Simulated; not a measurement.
# Run report: CH6AlF, molecular dynamics (part 1 of 3)

CH6AlF, computed with RKS B3LYP-D4/def2-SVP.

It belongs to a series of runs on one base structure; here: dynamics from the highest image of the converged band. Figures and captions count atoms from 1; the log counts them from 0 in places.

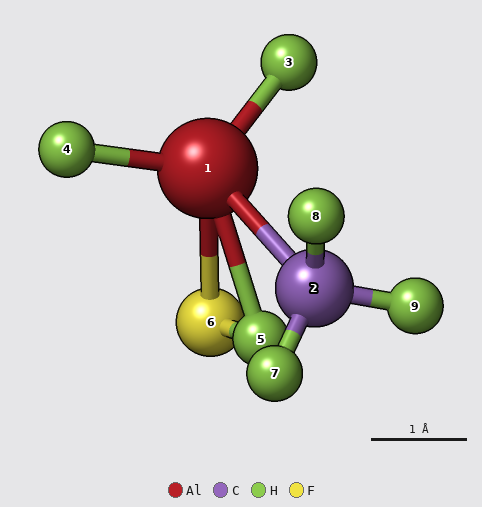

Fig. 1: The input geometry (ball-and-stick view, seen at a tilt; atoms are numbered from 1 in the order of the input). Sticks mark near contacts. Bond lengths as drawn: Al–C 2.07 Å, Al–F 1.97 Å, Al–H 1.58 to 1.89 Å, C–H 1.10 to 1.11 Å and F–H 1.04 Å.

The input
```yaml
crystal:
  periodic: [false, false, false]
  atoms:
    - { symbol: Al, position_ang: [-0.353441, -1.03765, 0.18765] }
    - { symbol: C, position_ang: [-0.102567, 0.999803, -0.082903] }
    - { symbol: H, position_ang: [-1.125259, -1.738861, -0.999201] }
    - { symbol: H, position_ang: [-0.468117, -1.465479, 1.704259] }
    - { symbol: H, position_ang: [1.171945, -0.013424, -0.275014] }
    - { symbol: F, position_ang: [1.561271, -0.979648, -0.274376] }
    - { symbol: H, position_ang: [0.507721, 1.623417, 0.593438] }
    - { symbol: H, position_ang: [-1.144877, 1.191204, 0.246873] }
    - { symbol: H, position_ang: [-0.046578, 1.420638, -1.100729] }
basis:
  gaussian: { orbitals: def2-SVP }
hamiltonian:
  xc: b3lyp
  dispersion: d4
md:
  timestep: 0.5
  n_steps: 200
  ensemble: nve
  temperature: 300.0
  initial_velocities: maxwell_boltzmann
  seed: 6224
```

Machine: 2 threads of Arm Neoverse V1, 24 GiB of memory available, shared host.

Run as:
```bash
dft run input.yaml --threads 2 --pin off --max-ram 3072MiB --backend cpu --events-out ev --progress --plain --runs-dir out
```

The program's output
```
Engine: dft, aarch64-unknown-linux-gnu
Functional definition: B3LYP
  parameter a0 = 0.2
  parameter ax = 0.72
  parameter ac = 0.81
  exchange = (1 - a0 - ax)*slater_x + ax*b88_x + a0*exact_x
  correlation = (1 - ac)*vwn_rpa_c + ac*lyp_c
804 factors; integrals over basis functions are off by at most 3.7e-4 eV
mean field evaluation 1: about -10438.7185 eV, gradient 4.9e1 eV
mean field evaluation 2: about -10436.4102 eV, gradient 5.5e1 eV
mean field evaluation 4: about -10444.1745 eV, gradient 5.8e-1 eV
mean field evaluation 8: about -10444.1852 eV, gradient 1.3e-2 eV
mean field -10444.18519825 eV, -383.8167267129 hartree, gradient 5.2e-5 eV, S^2 0.000000; 0 other end points of the search recorded, 0 dependent functions left out
the calculation of the forces begins
reference -10444.18543765 eV, -383.8167355105 hartree; 17, 17 occupied and 59, 59 virtual orbitals, 804 factors
md step     0: t =     0.00 fs  T =   300.0 K  F+E_penalty+E_count = -10444.37618785 eV  E_kin = 0.271446 eV  conserved = -10444.10474185 eV  (22 SCF iters)
these checks for a lower state are left out or cut short: starts, cluster_reference, orbital_swaps, neighbouring_geometries, increment
804 factors; integrals over basis functions are off by at most 3.8e-4 eV
mean field evaluation 16: about -10444.1802 eV, gradient 5.2e-2 eV
mean field -10444.18018031 eV, -383.8165423070 hartree, gradient 4.0e-5 eV, S^2 0.000000; 0 other end points of the search recorded, 0 dependent functions left out
the calculation of the forces begins
reference -10444.18041974 eV, -383.8165511059 hartree; 17, 17 occupied and 59, 59 virtual orbitals, 804 factors
md step     1: t =     0.50 fs  T =   294.4 K  F+E_penalty+E_count = -10444.37105451 eV  E_kin = 0.266388 eV  conserved = -10444.10466649 eV  (24 SCF iters, 3 dispersion substeps)
[... from here on the SCF iterations and repeated set-up lines of each step are left out, up to the last step ...]
md step     2: t =     1.00 fs  T =   278.9 K  F+E_penalty+E_count = -10444.35683158 eV  E_kin = 0.252347 eV  conserved = -10444.10448479 eV  (24 SCF iters, 3 dispersion substeps)
md step     3: t =     1.50 fs  T =   256.5 K  F+E_penalty+E_count = -10444.33635269 eV  E_kin = 0.232104 eV  conserved = -10444.10424873 eV  (24 SCF iters, 3 dispersion substeps)
md step     4: t =     2.00 fs  T =   231.3 K  F+E_penalty+E_count = -10444.31333427 eV  E_kin = 0.209319 eV  conserved = -10444.10401504 eV  (25 SCF iters, 3 dispersion substeps)
md step     5: t =     2.50 fs  T =   207.4 K  F+E_penalty+E_count = -10444.29147894 eV  E_kin = 0.187646 eV  conserved = -10444.10383280 eV  (25 SCF iters, 3 dispersion substeps)
md step     6: t =     3.00 fs  T =   187.8 K  F+E_penalty+E_count = -10444.27369133 eV  E_kin = 0.169956 eV  conserved = -10444.10373507 eV  (25 SCF iters, 3 dispersion substeps)
md step     7: t =     3.50 fs  T =   174.4 K  F+E_penalty+E_count = -10444.26154463 eV  E_kin = 0.157810 eV  conserved = -10444.10373455 eV  (24 SCF iters, 3 dispersion substeps)
md step     8: t =     4.00 fs  T =   167.2 K  F+E_penalty+E_count = -10444.25507171 eV  E_kin = 0.151249 eV  conserved = -10444.10382289 eV  (25 SCF iters, 3 dispersion substeps)
md step     9: t =     4.50 fs  T =   164.6 K  F+E_penalty+E_count = -10444.25289489 eV  E_kin = 0.148922 eV  conserved = -10444.10397303 eV  (25 SCF iters, 3 dispersion substeps)
md step    10: t =     5.00 fs  T =   164.1 K  F+E_penalty+E_count = -10444.25266101 eV  E_kin = 0.148518 eV  conserved = -10444.10414332 eV  (24 SCF iters, 3 dispersion substeps)
md step    11: t =     5.50 fs  T =   162.9 K  F+E_penalty+E_count = -10444.25171093 eV  E_kin = 0.147427 eV  conserved = -10444.10428403 eV  (24 SCF iters, 3 dispersion substeps)
md step    12: t =     6.00 fs  T =   158.6 K  F+E_penalty+E_count = -10444.24786795 eV  E_kin = 0.143519 eV  conserved = -10444.10434880 eV  (25 SCF iters, 3 dispersion substeps)
md step    13: t =     6.50 fs  T =   150.1 K  F+E_penalty+E_count = -10444.24015939 eV  E_kin = 0.135849 eV  conserved = -10444.10431047 eV  (24 SCF iters, 3 dispersion substeps)
md step    14: t =     7.00 fs  T =   138.2 K  F+E_penalty+E_count = -10444.22921894 eV  E_kin = 0.125041 eV  conserved = -10444.10417781 eV  (25 SCF iters, 3 dispersion substeps)
md step    15: t =     7.50 fs  T =   125.0 K  F+E_penalty+E_count = -10444.21712695 eV  E_kin = 0.113126 eV  conserved = -10444.10400071 eV  (25 SCF iters, 3 dispersion substeps)
md step    16: t =     8.00 fs  T =   113.6 K  F+E_penalty+E_count = -10444.20662506 eV  E_kin = 0.102771 eV  conserved = -10444.10385411 eV  (25 SCF iters, 3 dispersion substeps)
md step    17: t =     8.50 fs  T =   106.3 K  F+E_penalty+E_count = -10444.19996858 eV  E_kin = 0.096167 eV  conserved = -10444.10380139 eV  (24 SCF iters, 3 dispersion substeps)
md step    18: t =     9.00 fs  T =   104.0 K  F+E_penalty+E_count = -10444.19796511 eV  E_kin = 0.094106 eV  conserved = -10444.10385926 eV  (24 SCF iters, 3 dispersion substeps)
md step    19: t =     9.50 fs  T =   105.8 K  F+E_penalty+E_count = -10444.19971925 eV  E_kin = 0.095730 eV  conserved = -10444.10398911 eV  (25 SCF iters, 3 dispersion substeps)
md step    20: t =    10.00 fs  T =   109.5 K  F+E_penalty+E_count = -10444.20321002 eV  E_kin = 0.099088 eV  conserved = -10444.10412155 eV  (25 SCF iters, 3 dispersion substeps)
md step    21: t =    10.50 fs  T =   112.9 K  F+E_penalty+E_count = -10444.20634403 eV  E_kin = 0.102150 eV  conserved = -10444.10419440 eV  (25 SCF iters, 3 dispersion substeps)
md step    22: t =    11.00 fs  T =   114.7 K  F+E_penalty+E_count = -10444.20791755 eV  E_kin = 0.103738 eV  conserved = -10444.10417943 eV  (25 SCF iters, 3 dispersion substeps)
md step    23: t =    11.50 fs  T =   114.9 K  F+E_penalty+E_count = -10444.20807671 eV  E_kin = 0.103990 eV  conserved = -10444.10408664 eV  (25 SCF iters, 3 dispersion substeps)
md step    24: t =    12.00 fs  T =   115.2 K  F+E_penalty+E_count = -10444.20819054 eV  E_kin = 0.104237 eV  conserved = -10444.10395344 eV  (24 SCF iters, 3 dispersion substeps)
md step    25: t =    12.50 fs  T =   117.7 K  F+E_penalty+E_count = -10444.21029346 eV  E_kin = 0.106466 eV  conserved = -10444.10382769 eV  (24 SCF iters, 3 dispersion substeps)
md step    26: t =    13.00 fs  T =   124.4 K  F+E_penalty+E_count = -10444.21633895 eV  E_kin = 0.112582 eV  conserved = -10444.10375739 eV  (24 SCF iters, 3 dispersion substeps)
md step    27: t =    13.50 fs  T =   136.7 K  F+E_penalty+E_count = -10444.22745586 eV  E_kin = 0.123674 eV  conserved = -10444.10378170 eV  (23 SCF iters, 3 dispersion substeps)
md step    28: t =    14.00 fs  T =   154.1 K  F+E_penalty+E_count = -10444.24335005 eV  E_kin = 0.139426 eV  conserved = -10444.10392446 eV  (23 SCF iters, 3 dispersion substeps)
md step    29: t =    14.50 fs  T =   174.4 K  F+E_penalty+E_count = -10444.26196824 eV  E_kin = 0.157785 eV  conserved = -10444.10418326 eV  (24 SCF iters, 3 dispersion substeps)
md step    30: t =    15.00 fs  T =   193.5 K  F+E_penalty+E_count = -10444.27958912 eV  E_kin = 0.175075 eV  conserved = -10444.10451429 eV  (23 SCF iters, 3 dispersion substeps)
md step    31: t =    15.50 fs  T =   206.4 K  F+E_penalty+E_count = -10444.29156394 eV  E_kin = 0.186747 eV  conserved = -10444.10481725 eV  (24 SCF iters, 3 dispersion substeps)
md step    32: t =    16.00 fs  T =   208.8 K  F+E_penalty+E_count = -10444.29388295 eV  E_kin = 0.188938 eV  conserved = -10444.10494461 eV  (24 SCF iters, 3 dispersion substeps)
md step    33: t =    16.50 fs  T =   199.6 K  F+E_penalty+E_count = -10444.28535469 eV  E_kin = 0.180588 eV  conserved = -10444.10476684 eV  (23 SCF iters, 3 dispersion substeps)
md step    34: t =    17.00 fs  T =   182.4 K  F+E_penalty+E_count = -10444.26936751 eV  E_kin = 0.165073 eV  conserved = -10444.10429438 eV  (24 SCF iters, 3 dispersion substeps)
md step    35: t =    17.50 fs  T =   165.5 K  F+E_penalty+E_count = -10444.25349417 eV  E_kin = 0.149736 eV  conserved = -10444.10375826 eV  (23 SCF iters, 3 dispersion substeps)
md step    36: t =    18.00 fs  T =   157.5 K  F+E_penalty+E_count = -10444.24596096 eV  E_kin = 0.142465 eV  conserved = -10444.10349623 eV  (23 SCF iters, 3 dispersion substeps)
md step    37: t =    18.50 fs  T =   162.5 K  F+E_penalty+E_count = -10444.25074469 eV  E_kin = 0.147067 eV  conserved = -10444.10367731 eV  (23 SCF iters, 3 dispersion substeps)
md step    38: t =    19.00 fs  T =   177.9 K  F+E_penalty+E_count = -10444.26515490 eV  E_kin = 0.160997 eV  conserved = -10444.10415755 eV  (23 SCF iters, 3 dispersion substeps)
md step    39: t =    19.50 fs  T =   195.9 K  F+E_penalty+E_count = -10444.28188259 eV  E_kin = 0.177245 eV  conserved = -10444.10463716 eV  (24 SCF iters, 3 dispersion substeps)
md step    40: t =    20.00 fs  T =   208.3 K  F+E_penalty+E_count = -10444.29338997 eV  E_kin = 0.188485 eV  conserved = -10444.10490508 eV  (23 SCF iters, 3 dispersion substeps)
md step    41: t =    20.50 fs  T =   210.3 K  F+E_penalty+E_count = -10444.29518821 eV  E_kin = 0.190268 eV  conserved = -10444.10491983 eV  (24 SCF iters, 3 dispersion substeps)
md step    42: t =    21.00 fs  T =   201.1 K  F+E_penalty+E_count = -10444.28667791 eV  E_kin = 0.181936 eV  conserved = -10444.10474217 eV  (24 SCF iters, 3 dispersion substeps)
md step    43: t =    21.50 fs  T =   183.4 K  F+E_penalty+E_count = -10444.27036539 eV  E_kin = 0.165910 eV  conserved = -10444.10445546 eV  (23 SCF iters, 3 dispersion substeps)
md step    44: t =    22.00 fs  T =   161.9 K  F+E_penalty+E_count = -10444.25060284 eV  E_kin = 0.146469 eV  conserved = -10444.10413340 eV  (24 SCF iters, 3 dispersion substeps)
md step    45: t =    22.50 fs  T =   142.1 K  F+E_penalty+E_count = -10444.23239521 eV  E_kin = 0.128556 eV  conserved = -10444.10383971 eV  (24 SCF iters, 3 dispersion substeps)
md step    46: t =    23.00 fs  T =   129.0 K  F+E_penalty+E_count = -10444.22034139 eV  E_kin = 0.116708 eV  conserved = -10444.10363373 eV  (25 SCF iters, 3 dispersion substeps)
md step    47: t =    23.50 fs  T =   126.1 K  F+E_penalty+E_count = -10444.21765367 eV  E_kin = 0.114081 eV  conserved = -10444.10357254 eV  (23 SCF iters, 3 dispersion substeps)
md step    48: t =    24.00 fs  T =   134.3 K  F+E_penalty+E_count = -10444.22525138 eV  E_kin = 0.121546 eV  conserved = -10444.10370496 eV  (22 SCF iters, 3 dispersion substeps)
md step    49: t =    24.50 fs  T =   151.4 K  F+E_penalty+E_count = -10444.24104711 eV  E_kin = 0.136995 eV  conserved = -10444.10405227 eV  (23 SCF iters, 3 dispersion substeps)
md step    50: t =    25.00 fs  T =   171.5 K  F+E_penalty+E_count = -10444.25973984 eV  E_kin = 0.155169 eV  conserved = -10444.10457097 eV  (23 SCF iters, 3 dispersion substeps)
md step    51: t =    25.50 fs  T =   186.3 K  F+E_penalty+E_count = -10444.27368019 eV  E_kin = 0.168576 eV  conserved = -10444.10510387 eV  (23 SCF iters, 3 dispersion substeps)
md step    52: t =    26.00 fs  T =   188.0 K  F+E_penalty+E_count = -10444.27546685 eV  E_kin = 0.170100 eV  conserved = -10444.10536695 eV  (23 SCF iters, 3 dispersion substeps)
md step    53: t =    26.50 fs  T =   173.7 K  F+E_penalty+E_count = -10444.26226329 eV  E_kin = 0.157192 eV  conserved = -10444.10507163 eV  (23 SCF iters, 3 dispersion substeps)
md step    54: t =    27.00 fs  T =   149.8 K  F+E_penalty+E_count = -10444.23976688 eV  E_kin = 0.135537 eV  conserved = -10444.10423028 eV  (23 SCF iters, 3 dispersion substeps)
md step    55: t =    27.50 fs  T =   130.5 K  F+E_penalty+E_count = -10444.22141707 eV  E_kin = 0.118037 eV  conserved = -10444.10338012 eV  (22 SCF iters, 3 dispersion substeps)
md step    56: t =    28.00 fs  T =   129.2 K  F+E_penalty+E_count = -10444.22016918 eV  E_kin = 0.116932 eV  conserved = -10444.10323747 eV  (23 SCF iters, 3 dispersion substeps)
md step    57: t =    28.50 fs  T =   148.4 K  F+E_penalty+E_count = -10444.23820474 eV  E_kin = 0.134269 eV  conserved = -10444.10393598 eV  (24 SCF iters, 3 dispersion substeps)
md step    58: t =    29.00 fs  T =   177.1 K  F+E_penalty+E_count = -10444.26506380 eV  E_kin = 0.160200 eV  conserved = -10444.10486352 eV  (23 SCF iters, 3 dispersion substeps)
md step    59: t =    29.50 fs  T =   200.1 K  F+E_penalty+E_count = -10444.28637139 eV  E_kin = 0.181020 eV  conserved = -10444.10535183 eV  (23 SCF iters, 3 dispersion substeps)
md step    60: t =    30.00 fs  T =   208.4 K  F+E_penalty+E_count = -10444.29377867 eV  E_kin = 0.188540 eV  conserved = -10444.10523869 eV  (23 SCF iters, 3 dispersion substeps)
md step    61: t =    30.50 fs  T =   202.4 K  F+E_penalty+E_count = -10444.28794526 eV  E_kin = 0.183175 eV  conserved = -10444.10477011 eV  (24 SCF iters, 3 dispersion substeps)
md step    62: t =    31.00 fs  T =   189.1 K  F+E_penalty+E_count = -10444.27533247 eV  E_kin = 0.171080 eV  conserved = -10444.10425232 eV  (24 SCF iters, 3 dispersion substeps)
md step    63: t =    31.50 fs  T =   176.6 K  F+E_penalty+E_count = -10444.26364773 eV  E_kin = 0.159784 eV  conserved = -10444.10386347 eV  (23 SCF iters, 3 dispersion substeps)
md step    64: t =    32.00 fs  T =   171.6 K  F+E_penalty+E_count = -10444.25891992 eV  E_kin = 0.155262 eV  conserved = -10444.10365756 eV  (25 SCF iters, 3 dispersion substeps)
md step    65: t =    32.50 fs  T =   177.7 K  F+E_penalty+E_count = -10444.26442027 eV  E_kin = 0.160786 eV  conserved = -10444.10363419 eV  (24 SCF iters, 3 dispersion substeps)
md step    66: t =    33.00 fs  T =   195.3 K  F+E_penalty+E_count = -10444.28050702 eV  E_kin = 0.176716 eV  conserved = -10444.10379125 eV  (24 SCF iters, 3 dispersion substeps)
md step    67: t =    33.50 fs  T =   221.6 K  F+E_penalty+E_count = -10444.30463318 eV  E_kin = 0.200500 eV  conserved = -10444.10413338 eV  (23 SCF iters, 3 dispersion substeps)
md step    68: t =    34.00 fs  T =   250.6 K  F+E_penalty+E_count = -10444.33137986 eV  E_kin = 0.226740 eV  conserved = -10444.10463993 eV  (22 SCF iters, 3 dispersion substeps)
md step    69: t =    34.50 fs  T =   273.9 K  F+E_penalty+E_count = -10444.35299047 eV  E_kin = 0.247787 eV  conserved = -10444.10520354 eV  (23 SCF iters, 3 dispersion substeps)
md step    70: t =    35.00 fs  T =   282.6 K  F+E_penalty+E_count = -10444.36128924 eV  E_kin = 0.255716 eV  conserved = -10444.10557371 eV  (22 SCF iters, 3 dispersion substeps)
md step    71: t =    35.50 fs  T =   272.2 K  F+E_penalty+E_count = -10444.35165425 eV  E_kin = 0.246250 eV  conserved = -10444.10540423 eV  (23 SCF iters, 3 dispersion substeps)
md step    72: t =    36.00 fs  T =   247.0 K  F+E_penalty+E_count = -10444.32801731 eV  E_kin = 0.223488 eV  conserved = -10444.10452965 eV  (23 SCF iters, 3 dispersion substeps)
md step    73: t =    36.50 fs  T =   222.5 K  F+E_penalty+E_count = -10444.30463988 eV  E_kin = 0.201280 eV  conserved = -10444.10336020 eV  (23 SCF iters, 3 dispersion substeps)
md step    74: t =    37.00 fs  T =   217.3 K  F+E_penalty+E_count = -10444.29940144 eV  E_kin = 0.196592 eV  conserved = -10444.10280966 eV  (23 SCF iters, 3 dispersion substeps)
md step    75: t =    37.50 fs  T =   239.8 K  F+E_penalty+E_count = -10444.32043731 eV  E_kin = 0.217009 eV  conserved = -10444.10342843 eV  (23 SCF iters, 3 dispersion substeps)
md step    76: t =    38.00 fs  T =   280.4 K  F+E_penalty+E_count = -10444.35840804 eV  E_kin = 0.253675 eV  conserved = -10444.10473331 eV  (22 SCF iters, 3 dispersion substeps)
md step    77: t =    38.50 fs  T =   317.9 K  F+E_penalty+E_count = -10444.39339572 eV  E_kin = 0.287645 eV  conserved = -10444.10575077 eV  (23 SCF iters, 3 dispersion substeps)
md step    78: t =    39.00 fs  T =   335.0 K  F+E_penalty+E_count = -10444.40911272 eV  E_kin = 0.303159 eV  conserved = -10444.10595399 eV  (22 SCF iters, 3 dispersion substeps)
md step    79: t =    39.50 fs  T =   326.9 K  F+E_penalty+E_count = -10444.40127448 eV  E_kin = 0.295818 eV  conserved = -10444.10545612 eV  (23 SCF iters, 3 dispersion substeps)
md step    80: t =    40.00 fs  T =   300.6 K  F+E_penalty+E_count = -10444.37659376 eV  E_kin = 0.271949 eV  conserved = -10444.10464516 eV  (24 SCF iters, 3 dispersion substeps)
md step    81: t =    40.50 fs  T =   268.9 K  F+E_penalty+E_count = -10444.34715089 eV  E_kin = 0.243280 eV  conserved = -10444.10387042 eV  (23 SCF iters, 3 dispersion substeps)
md step    82: t =    41.00 fs  T =   244.9 K  F+E_penalty+E_count = -10444.32489494 eV  E_kin = 0.221546 eV  conserved = -10444.10334851 eV  (24 SCF iters, 3 dispersion substeps)
md step    83: t =    41.50 fs  T =   237.4 K  F+E_penalty+E_count = -10444.31802857 eV  E_kin = 0.214848 eV  conserved = -10444.10318050 eV  (23 SCF iters, 3 dispersion substeps)
md step    84: t =    42.00 fs  T =   249.6 K  F+E_penalty+E_count = -10444.32922711 eV  E_kin = 0.225839 eV  conserved = -10444.10338805 eV  (23 SCF iters, 3 dispersion substeps)
md step    85: t =    42.50 fs  T =   277.7 K  F+E_penalty+E_count = -10444.35521713 eV  E_kin = 0.251281 eV  conserved = -10444.10393574 eV  (23 SCF iters, 3 dispersion substeps)
md step    86: t =    43.00 fs  T =   312.4 K  F+E_penalty+E_count = -10444.38739726 eV  E_kin = 0.282671 eV  conserved = -10444.10472582 eV  (23 SCF iters, 3 dispersion substeps)
```

The B3LYP-D4/def2-SVP dynamics run behind this (9 atoms in its input) took 3.9 min of wall time on 2 threads of Arm Neoverse V1. The machine was shared, and the program was a development build.
